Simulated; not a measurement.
**Tl2S (model cell, started as antifluorite): a soft mode frozen in**

Wanted: the energy along a soft mode of Tl2S (model cell, started as antifluorite) and the structure at the end.

Calculated with an electronic-structure code; DFT LDA, scalar-relativistic, plane waves, PAW.

The structure was built from a prototype and need not be the compound's stable phase.

### 1. Starting point

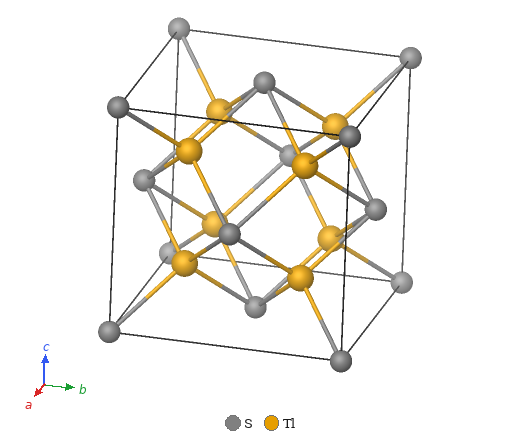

The starting structure, seen slightly off an axis (sulfur grey, thallium orange). This picture shows the conventional cell, with its axes. Some periodic images of atoms are drawn too.

### 2. The dispersion

The cell comes from relaxations at this level that are not shown. Stability and thermal properties need the whole zone. Linear response on a 2×2×2 q mesh gives force constants as far as a supercell of that size would.

Input file input.yaml:

```yaml
crystal:
  lattice:
    - [0.0, 3.5145152509, 3.5145152509]
    - [3.5145152509, 0.0, 3.5145152509]
    - [3.5145152509, 3.5145152509, 0.0]
  atoms:
    - { symbol: S, position: [0.0, 0.0, 0.0] }
    - { symbol: Tl, position: [0.25, 0.25, 0.25] }
    - { symbol: Tl, position: [0.75, 0.75, 0.75] }
kpoints:
  mp_grid: { grid: [8, 8, 8] }
hamiltonian:
  xc: lda
scf:
  occupations: { method: gaussian, width: 0.01 }
output:
  eigenvalues: true
phonons:
  method: dfpt
  qmesh: [2, 2, 2]
  temperatures: { t_max: 1000, t_step: 50 }
  qpath:
    path:
      - [[0.0, 0.0, 0.0], [0.5, 0.0, 0.5], [0.625, 0.25, 0.625]]
      - [[0.375, 0.375, 0.75], [0.0, 0.0, 0.0], [0.5, 0.5, 0.5], [0.5, 0.25, 0.75], [0.5, 0.0, 0.5]]
    npoints: 10
```

Launch:

```bash
> dft run input.yaml --threads 4 --pin off --max-ram 7168MiB --backend cpu --events-out ev --progress --plain --runs-dir out
```

Numbers of over 12 decimals in the logs are rounded to 6 here.

What it wrote:

```text
Warning: phonons: the dynamical matrix that this run interpolates holds no multipole term above the dipole-dipole one, and a site of this crystal is no centre of inversion, so its interpolated transverse optical and acoustic branches and sound speeds can stay off near Gamma, and the density of states and the thermodynamics with them. What a run solves at a wave vector of phonons.qpoints, Gamma apart, where the deck admits one, is free of this, and under fd what a larger phonons.supercell samples
Engine: dft, x86_64-unknown-linux-gnu
Pseudopotentials: kind: paw
Pseudopotential: S, paw, valence charge 6, recommended cutoff 420 eV (normal), S.paw
Pseudopotential: Tl, paw, valence charge 13, recommended cutoff 420 eV (normal), Tl.paw
Functional definition: SPW92
  exchange = slater_x
  correlation = pw_c
Crystal: 3 atoms, lattice volume = 86.821 Å³
Basis set: ecut = 420 eV, 1687 PW (Γ), exchange–correlation on 72×72×72 points (8 copies of the dense FFT grid, shifted against one another)
Bands: 20, of which v1, the nominal top of the filled ones, is band 16 counted from 1 (15 counted from 0)
Symmetry: 48 space group operations
k-points: 29 of 512
Non-local potential: S, projectors of the file, l = 0: 2, l = 1: 2, l = 2: 2
Non-local potential: Tl, projectors of the file, l = 0: 2, l = 1: 2, l = 2: 2, l = 3: 1
PAW form: soft (Blöchl's): semilocal exchange-correlation on the pseudo side does not see the compensation charge
PAW frozen core: S, regenerated for the run's functional, and the local potential with it (the file was generated under x = pbe(κ = 0.804, μ = 0.219515), c = pbe(β = 0.066725))
PAW frozen core: Tl, regenerated for the run's functional, and the local potential with it (the file was generated under x = pbe(κ = 0.804, μ = 0.219515), c = pbe(β = 0.066725))
PAW one-centre angular grid: S, 110 points (default); XC on 64 Gauss nodes
PAW one-centre angular grid: Tl, 590 points (default); XC on 64 Gauss nodes
Initial density: superposition of atomic densities (neutral atoms: chi_scale 0, normalization atom), corrected by the library's trained network
Initial wavefunctions: pseudopotential atomic-orbital guess
Functional: x = slater, c = lda
SCF iter   1: F=—  HF=-23163.174534 eV  |F-HF|=—  |Δ(HF+E_count)|=         —  Δρ=7.33e-3  dr2=8.65e-2  ethr=1.77e-3  ⟨swp⟩=5.8  Hψ=2724  notcnv=0
preconditioner: auto → none  [insulator: Δε(μ)=0.108 eV  Ē_g=11.613 eV  σ=0.010 eV  W_gap=1.00  n_scr=14 (ndim 8)  ℏωp=22.5 eV  f_vac=0.062  D(μ)=0.00/eV (n_scr^D=0)  ε∞_Penn≈4.8]
SCF iter   2: F=—  HF=-23163.158491 eV  |F-HF|=—  |Δ(HF+E_count)|=   1.60e-2  Δρ=4.69e-3  dr2=3.73e-2  ethr=2.70e-4  ⟨swp⟩=2.5  Hψ=1412  notcnv=0
SCF iter   3: F=—  HF=-23163.149155 eV  |F-HF|=—  |Δ(HF+E_count)|=   9.34e-3  Δρ=1.16e-3  dr2=1.08e-3  ethr=1.16e-4  ⟨swp⟩=2.0  Hψ=837  notcnv=0
SCF iter   4: F=—  HF=-23163.148880 eV  |F-HF|=—  |Δ(HF+E_count)|=   2.75e-4  Δρ=4.26e-4  dr2=8.04e-5  ethr=3.38e-6  ⟨swp⟩=1.4  Hψ=599  notcnv=0
SCF iter   5: F=—  HF=-23163.148854 eV  |F-HF|=—  |Δ(HF+E_count)|=   2.57e-5  Δρ=3.56e-5  dr2=5.36e-7  ethr=2.51e-7  ⟨swp⟩=2.2  Hψ=997  notcnv=0
SCF iter   6: F=—  HF=-23163.148856 eV  |F-HF|=—  |Δ(HF+E_count)|=   1.39e-6  Δρ=2.97e-6  dr2=5.44e-9  ethr=1.68e-9  ⟨swp⟩=1.7  Hψ=629  notcnv=0
SCF iter   7: F=—  HF=-23163.148856 eV  |F-HF|=—  |Δ(HF+E_count)|=   1.06e-9  Δρ=6.57e-7  dr2=1.50e-10  ethr=1.70e-11  ⟨swp⟩=2.0  Hψ=1008  notcnv=0
SCF iter   8: F=-23163.148856 eV  HF=-23163.148856 eV  |F-HF|=3.64e-12  |Δ(HF+E_count)|=  2.91e-11  Δρ=4.40e-8  dr2=9.00e-13  ethr=1.00e-12  ⟨swp⟩=5.1  Hψ=2558  notcnv=0
SCF 1 converged in 8 iterations: F = -23163.148856 eV  dr2 = 9.00e-13
  greatest PAW one-centre occupation: 0.964 electrons in one spin orbital (limit 2), on the Tl atom at site 2 (counted from 0), in its partial waves of l = 2
Initial density: read from a saved state, or passed on in memory by an earlier SCF of this step, an earlier step, the calling program or the single point that the run made first
iter 1 solved again at ethr=3.30e-8 eV; its pass at ethr=3.10e-3 eV (dr2=1.05e-5 eV) is discarded
SCF iter   1: F=—  HF=-23163.148859 eV  |F-HF|=—  |Δ(HF+E_count)|=         —  Δρ=4.81e-7  dr2=2.50e-10  ethr=3.30e-8  ⟨swp⟩=3.2  Hψ=4428  notcnv=0
eigensolver tolerance schedule: the retry pair's looser diagonalisation over-reported the residual by 42246.32 of it (diagonalisation noise at 0.82 of the residual, at the tolerance the schedule requests for it); recorded, not acted on — ethr = c·dr2/N_el stays at c = 1.0e-1
preconditioner: auto → none  [insulator: Δε(μ)=0.081 eV  Ē_g=11.674 eV  σ=0.010 eV  W_gap=1.00  n_scr=14 (ndim 8)  ℏωp=22.5 eV  f_vac=0.059  D(μ)=0.00/eV (n_scr^D=0)  ε∞_Penn≈4.7]
[...]
SCF 2 converged in 5 iterations: F = -23163.148856 eV  dr2 = 7.62e-12
k-points: 59 of 512 (irreducible under 8 space group operations, time reversal used)
[...]
eigensolver tolerance schedule: the retry pair's looser diagonalisation over-reported the residual by 226236.95 of it (diagonalisation noise at an unbounded share of the residual, at the tolerance the schedule requests for it); recorded, not acted on — ethr = c·dr2/N_el stays at c = 1.0e-1
preconditioner: auto → none  [insulator: Δε(μ)=0.081 eV  Ē_g=11.674 eV  n_scr=14 (ndim 8)  ℏωp=22.5 eV  f_vac=0.059  ε∞_Penn≈4.7]
[...]
SCF 3 converged in 3 iterations: F = -23163.148856 eV  dr2 = 1.31e-11
NSCF: frozen V_eff on 59 k-points
NSCF: frozen V_eff on 59 k-points
[...]
DFPT response loops at Γ: preconditioner auto → Resta (q_TF=auto, 2.310 Å⁻¹)  ε∞=27.2 (no band partly filled); β = 1.00, the filter's whole step (`scf.mixing.beta` (0.50) is not read by the response loops at its default; to damp them type it under 1.00, their step now; it binds the ground state too); Broyden in place of MSR1
k-points: 349 of 4096 (irreducible under 8 space group operations, time reversal used)
[...]
preconditioner: auto → none  [insulator: Δε(μ)=0.005 eV  Ē_g=11.669 eV  n_scr=14 (ndim 8)  ℏωp=22.5 eV  f_vac=0.059  ε∞_Penn≈4.7]
[...]
SCF iter  99: F=—  HF=-23163.148617 eV  |F-HF|=—  |Δ(HF+E_count)|=   4.47e-6  Δρ=2.07e-4  dr2=9.70e-5  ethr=2.57e-8  ⟨swp⟩=1.0  Hψ=15356  notcnv=0  recentre
SCF iter 100: F=—  HF=-23163.148617 eV  |F-HF|=—  |Δ(HF+E_count)|=   5.71e-7  Δρ=2.04e-4  dr2=9.46e-5  ethr=2.57e-8  ⟨swp⟩=1.0  Hψ=15356  notcnv=0
iter 1 solved again at ethr=2.22e-8 eV; its pass at ethr=3.10e-3 eV (dr2=7.11e-6 eV) is discarded
[...]
NSCF: frozen V_eff on 59 k-points
NSCF: frozen V_eff on 59 k-points
[...]
DFPT response loops at Γ: mixed as the last ones told, above
── the response to a field inside a basis, on 14×14×14 k-points: an SCF that follows is theirs, and a resumed run solves both again ──
Bands: 17, of which v1, the nominal top of the filled ones, is band 16 counted from 1 (15 counted from 0)
k-points: 280 of 2744 (irreducible under 12 space group operations)
Initial density: handed on by an earlier stage of this run
Initial wavefunctions: pseudopotential atomic-orbital guess (no wavefunctions were taken with the density)
Eigensolver: Dense (280 Hₖ)
SCF iter   1: F=—  HF=-23163.146957 eV  |F-HF|=—  |Δ(HF+E_count)|=         —  Δρ=3.11e-4  dr2=2.21e-4  ethr=1.00e-1
preconditioner: auto → none  [insulator: Δε(μ)=0.163 eV  Ē_g=10.127 eV  n_scr=14 (ndim 8)  ℏωp=22.5 eV  f_vac=0.059  ε∞_Penn≈6.0]
SCF iter   2: F=—  HF=-23163.146940 eV  |F-HF|=—  |Δ(HF+E_count)|=   1.64e-5  Δρ=2.73e-4  dr2=1.40e-4  ethr=6.90e-7
SCF iter   3: F=—  HF=-23163.146907 eV  |F-HF|=—  |Δ(HF+E_count)|=   3.34e-5  Δρ=5.06e-5  dr2=2.94e-6  ethr=4.36e-7
SCF iter   4: F=-23163.146907 eV  HF=-23163.146907 eV  |F-HF|=1.58e-8  |Δ(HF+E_count)|=   2.70e-7  Δρ=6.97e-6  dr2=5.66e-8  ethr=9.19e-9
SCF 1 converged in 4 iterations: F = -23163.146907 eV  dr2 = 5.66e-8
  greatest PAW one-centre occupation: 0.964 electrons in one spin orbital (limit 2), on the Tl atom at site 1 (counted from 0), in its partial waves of l = 2
DFPT response loops at Γ: preconditioner auto → Resta (q_TF=auto, 2.310 Å⁻¹)  ε∞=19.2 (no band partly filled); β = 1.00, the filter's whole step (`scf.mixing.beta` (0.50) is not read by the response loops at its default; to damp them type it under 1.00, their step now; it binds the ground state too); Broyden in place of MSR1
NSCF: frozen V_eff on 29 k-points
NSCF: frozen V_eff on 59 k-points
DFPT response loops at q = (0, 0, 0) (fractional): preconditioner auto → Resta (q_TF=auto, 2.310 Å⁻¹)  ε∞=27.2 (no band partly filled); β = 1.00, the filter's whole step (`scf.mixing.beta` (0.50) is not read by the response loops at its default; to damp them type it under 1.00, their step now; it binds the ground state too); Broyden in place of MSR1
NSCF: frozen V_eff on 300 k-points
DFPT response loops at q = (0, 0, -0.5) (fractional): mixed as the last ones told, above
NSCF: frozen V_eff on 190 k-points
DFPT response loops at q = (0, -0.5, -0.5) (fractional): mixed as the last ones told, above
SCF converged after 8 iterations
Free energy (F): -23163.148856 eV
Harris-Foulkes:  -23163.148856 eV  (|F-HF|=3.64e-12)
Internal energy: -23163.148856 eV  (E = F + TS)
E sigma→0 (E₀):  -23163.148856 eV
Fermi energy:    7.514179 eV
--- Per-component energies (eV) ---
  E_band       = -43.601206
  E_kinetic    = 771.079129
  E_local      = -2158.821809  (includes V_loc(G=0)·N_el)
  E_nonlocal   = 673.439873
  E_hartree    = 797.721846
  E_xc         = -554.474410
  E_vxc        = -374.031625  (∫ρ·V_xc dr)
  E_paw        = -20301.997343  (= ΣΔE_a)
  E_vpaw       = -550.710537  (= ΣTr[D̂ρ^β])
  E_aug_tail   = 0.000066  (compensation charges beyond the density's cutoff)
  E_ewald      = -2389.966284
  E_core_change = -0.129924  (= ΣΔE_core)
  E_smearing   = -0.000000  (= −TS)
  E_closure    = -0.000000  (closes the sum)
  Σ components = -23163.148856   (vs F -23163.148856, Δ=0.00e0)
--- Band table (eV; the first three rows and the last of 29) ---
  k-point 0: bands = [... 12 lower, 4.8451, 5.3277, 5.3277, 5.3277, 8.4456, 8.4456, 8.4456, 13.1696]
  k-point 1: bands = [... 12 lower, 4.2617, 5.2317, 5.2317, 5.5048, 8.6517, 8.6517, 9.2235, 12.6149]
  k-point 2: bands = [... 12 lower, 3.1902, 5.0380, 5.0380, 6.2048, 9.0748, 9.0748, 10.2058, 12.2470]
  k-point 28: bands = [... 12 lower, 1.0841, 3.6286, 6.5231, 6.5231, 8.2640, 8.9758, 11.8788, 11.8788]
--- Phonons (Γ-DFPT): 2 representative perturbations + reference (Σ response iterations 6) ---
  ASR residual: 6.152e-5 → 0.000e0 eV/Å²; symmetrization residual: 8.618e-6 eV/Å²
  ASR residual per site (eV/Å²): 2.59e-5 6.15e-5 6.15e-5
  Γ frequencies (cm⁻¹): 0.00 0.00 0.00 65.49 65.49 65.49 140.97 140.97 140.97
  Unit cell's response to a homogeneous field: 3 representative field directions (Σ response iterations 18)
  ε∞ (high-frequency dielectric tensor):
       55.575624     0.000000     0.000000
        0.000000    55.575624    -0.000000
        0.000000    -0.000000    55.575624
  ε⁰ (static dielectric tensor): not given — the deck does not say what the cell's rigid motions are, and on a molecule in a box or a wire the rigid rotations would enter the sum over the modes at Γ. For a crystal or a slab, whose only rigid motions are the translations, set phonons.rigid_motions: translations.
  Born effective charges Z* (e; rows j = field, columns β = displacement):
    site 0:
        -3.74366   -0.00000   -0.00000
         0.00000   -3.74366    0.00000
         0.00000    0.00000   -3.74366
    site 1:
         1.87183    0.00000   -0.00000
        -0.00000    1.87183    0.00000
        -0.00000   -0.00000    1.87183
    site 2:
         1.87183    0.00000    0.00000
        -0.00000    1.87183   -0.00000
         0.00000    0.00000    1.87183
  Z* charge neutrality: 4.384e-2 e pre-enforcement
  solved inside a basis spanned on the 8×8×8 k-mesh, on 14×14×14 k-points, which do not settle them: ε∞ is read to err by 1.5e3, Z* by 1.0e2 e; Z* is corrected for what the basis lacks
  optical modes at Γ without the LO–TO term, one row a degenerate level:
      ω (cm⁻¹)  modes    IR ((D/Å)²/amu)
         65.49      3             0.0000
        140.97      3            32.6292
  optical modes at Γ + LO–TO along q̂ = [1.0000, 0.0000, 0.0000]:
      ω (cm⁻¹)  modes    IR ((D/Å)²/amu)
         65.49      3             0.0000
        140.97      2            21.7528
        157.10      1            10.8764
  optical modes at Γ + LO–TO along q̂ = [0.0000, 1.0000, 0.0000]:
      ω (cm⁻¹)  modes    IR ((D/Å)²/amu)
         65.49      3             0.0000
        140.97      2            21.7528
        157.10      1            10.8764
  optical modes at Γ + LO–TO along q̂ = [0.0000, 0.0000, 1.0000]:
      ω (cm⁻¹)  modes    IR ((D/Å)²/amu)
         65.49      3             0.0000
        140.97      2            21.7528
        157.10      1            10.8764
--- Phonons (arbitrary-q DFPT): 3 irreducible q on the 2×2×2 mesh ---
  q = [0.0000, 0.0000, 0.0000] (star 1, of the zone-centre solve; hermiticity 7.93e-6, symmetrization 4.41e-12): -0.00 -0.00 0.00 65.49 65.49 65.49 140.97 140.97 140.97
  q = [0.0000, 0.0000, -0.5000] (star 4, 2 solved perturbations on 150 of 512 k-point pairs; hermiticity 1.06e-5, symmetrization 3.66e-12): 20.49 20.49 52.93 54.65 54.65 65.83 109.82 128.63 128.63
  q = [0.0000, -0.5000, -0.5000] (star 3, 4 solved perturbations in 308 linear systems a pass and spin channel, the states on 95 of 512 k-point pairs; hermiticity 6.33e-6, symmetrization 3.07e-13): -63.76 -63.76 35.32 38.23 38.23 74.55 97.35 97.35 167.32
  sum rule: each row above includes the acoustic sum rule's correction from the zone centre's row sums; it moved no ω² by more than (0.47 cm⁻¹)²
  mesh force constants: q→R imaginary residual 3.76e-17; ASR residual 6.152e-5 → 0.000e0 eV/Å²; symmetrization residual 2.665e-15 eV/Å²
  interpolated dispersion: 63 rows × 9 modes
  density of states and harmonic sums: on the 16×16×16 q-mesh, interpolated from the force constants of a 2×2×2 supercell (with the dipole–dipole term)
  largest difference from the sums on the solved wave vectors: F 2.74e-2 eV, S 3.21e-5 and C_V 5.79e-6 eV/K
  zero-point energy: 0.037099 eV/cell   skipped modes (ω ≤ 0): 157, of them read as no rigid motion or as one in doubt: 154 (1.069e0 modes/cell left out, lowest -63.76 cm⁻¹)   left out of the sums: 1.19e-1 of the cell's modes: C_V's classical limit lies that fraction below 3 k_B per atom; for a crystal, a wire or a layer, F and S can be off by more, and a phonons.interpolated_qmesh denser along its periods is the remedy for the sampling
```

The job ended after 4.7 min (4 threads of AMD EPYC 7R43, shared host; peak memory 1.2 GiB; 14 min of CPU time).

Numbers from this step:

| Property | Result |
| --- | --- |
| gap on the k-mesh | 0.08124 eV |
| volume per atom | 28.94 Å³ |
| sum-rule residual before enforcement | 6.15e-5 eV/Å² |
| miss of the charge sum rule | 0.04384 e |
| estimated error of the dielectric tensor | 1513 |
| estimated error of the Born charges | 103.8 e |
| lowest frequency on the path | -63.76 cm⁻¹ |
| point group | m-3m |
| highest frequency on the path or at a solved wavevector | 167.3 cm⁻¹ |
| highest optical mode at the zone centre (no LO-TO term) | 141.0 cm⁻¹ |
| lowest optical zone-centre mode | 65.49 cm⁻¹ |
| mean high-frequency dielectric constant | 55.58 |
| largest Born charge (third of the trace) | -3.744 e |
| top of the zone-centre spectrum with the field | 157.1 cm⁻¹ |
| lowest mode on the q mesh (acoustic modes at Γ apart) | -63.76 cm⁻¹ |

Frequencies (cm⁻¹) solved at each irreducible wavevector; negative means imaginary. Frequencies by wavevector, by row:

| q in reciprocal lattice units | star | mode 1 | mode 2 | mode 3 | mode 4 | mode 5 | mode 6 | mode 7 | mode 8 | mode 9 |
| --- | --- | --- | --- | --- | --- | --- | --- | --- | --- | --- |
| 0 0 0 | 1 | 0 | 0 | 0 | 65.5 | 65.5 | 65.5 | 141 | 141 | 141 |
| 0 0 -0.5 | 4 | 20.5 | 20.5 | 52.9 | 54.6 | 54.6 | 65.8 | 109.8 | 128.6 | 128.6 |
| 0 -0.5 -0.5 | 3 | -63.8 | -63.8 | 35.3 | 38.2 | 38.2 | 74.5 | 97.3 | 97.3 | 167.3 |

Interpolated from a 2×2×2 q mesh, with the LO-TO term (at Γ the limit along the path; where Γ stands inside the path, tables give the limit on arrival). Phonon branches along the path, in cm⁻¹:

```csv
point,branch 1,branch 2,branch 3,branch 4,branch 5,branch 6,branch 7,branch 8,branch 9
Γ,0,0,0,66,66,66,141,141,157
X,-64,-64,35,38,38,74,97,97,167
U,-40,-25,36,41,43,72,98,106,147
jump to K,-40,-25,36,41,43,72,98,106,147
Γ,0,0,0,66,66,66,141,141,157
L,20,20,53,55,55,66,110,129,129
W,-57,35,40,41,41,73,97,126,126
X,-64,-64,35,38,38,74,97,97,167
```

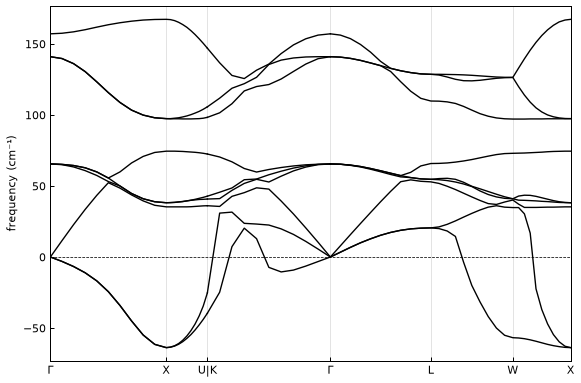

Phonon branches along the path.

Symmetry leaves 3 wavevectors to solve. The lowest mode among them, the acoustic zeros apart, lies at q = (0, -0.5, -0.5) and is imaginary, 63.8i cm⁻¹, so the energy falls along it.

### 3. The mode frozen in, largest atomic shift 0 Å

The mode followed lies at q = (0, -0.5, -0.5) with frequency 63.8i cm⁻¹ and is 2-fold degenerate, the softest among the wavevectors solved. At small amplitude the distorted cell has space group no. 59 by a symmetry search on the positions. The undistorted cell that holds it gives the zero of energy on the same k mesh.

System of this step: Tl2S (model cell, started as antifluorite). It takes space group Fm-3m (No. 225, cubic). Conventional cell: a = 7.029 Å, b = 7.029 Å, c = 7.029 Å, α = 90.00°, β = 90.00°, γ = 90.00°. Nearest to S lie 8 Tl at 3.04 Å. Tl has 4 S at 3.04 Å nearest. Farther neighbours and most contacts between anions are not listed.

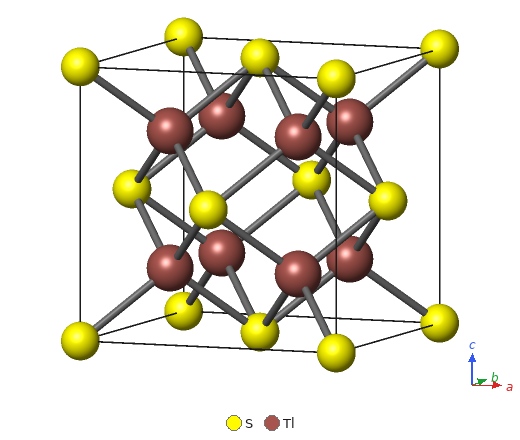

The cell of this step (sulfur yellow, thallium brown). Some periodic images of atoms are drawn too.

Input file input.yaml:

```yaml
crystal:
  lattice:
    - [0.0, -3.5145152509, -3.5145152509]
    - [0.0, 3.5145152509, -3.5145152509]
    - [7.0290305018, 0.0, 0.0]
  atoms:
    - { symbol: S, position: [0.5, 0.5, 0.5] }
    - { symbol: S, position: [0.0, 1.0, 0.0] }
    - { symbol: Tl, position: [0.0, 0.5, 0.75] }
    - { symbol: Tl, position: [0.5, 0.0, 0.25] }
    - { symbol: Tl, position: [0.0, 0.5, 0.25] }
    - { symbol: Tl, position: [0.5, 0.0, 0.75] }
kpoints:
  mp_grid: { grid: [6, 6, 6] }
hamiltonian:
  xc: lda
scf:
  occupations: { method: gaussian, width: 0.01 }
output:
  forces: true
  stress: true
  eigenvalues: true
```

What it wrote:

```text
[...]
Crystal: 6 atoms, lattice volume = 173.643 Å³
Basis set: ecut = 420 eV, 3379 PW (Γ)
Bands: 39, of which v1, the nominal top of the filled ones, is band 32 counted from 1 (31 counted from 0)
Symmetry: 32 space group operations
[...]
k-points: 40 of 216
[...]
k-point 0: bands = [... 28 lower, 5.3410, 5.3454, 5.3454, 6.7997, 7.9164, 8.4464, 8.4464, 8.4503, ... 2 higher]
  k-point 1: bands = [... 28 lower, 5.2151, 5.2151, 5.4457, 6.7212, 8.0842, 8.5975, 8.5975, 8.9570, ... 2 higher]
  k-point 2: bands = [... 28 lower, 4.8991, 4.8991, 5.7257, 6.4684, 8.6282, 8.9937, 8.9937, 10.1661, ... 2 higher]
  k-point 39: bands = [... 28 lower, 6.5363, 6.5363, 6.5363, 6.5363, 8.2652, 8.2652, 8.9823, 8.9823, ... 2 higher]
[key lines of the parts left out:]
SCF converged after 7 iterations
Free energy (F): -46326.294122 eV
Fermi energy:    7.559020 eV
P = ⅓ Tr σ = 0.1162 GPa (1.162 kbar)
```

It took 7.2 s on 4 threads; peak memory 0.56 GiB.

Numbers from this step:

| Quantity | Value |
| --- | --- |
| pressure | 0.1162 GPa |
| gap on the k-mesh | 0.1450 eV |
| energy from the undistorted cell | 0 meV/atom |

The run ends at a pressure of 0.12 GPa.

[end of part 1 of 3]

[Logs are printed without paths, hosts, clocks, repeated set-up lines and the standing remarks that a program may print on its own settings, such as how far it seeks lower states.]

[Hosts, paths, dates, database ids (printed as entryN), source tags and the programs' standing remarks are cut or masked in the printed files.]
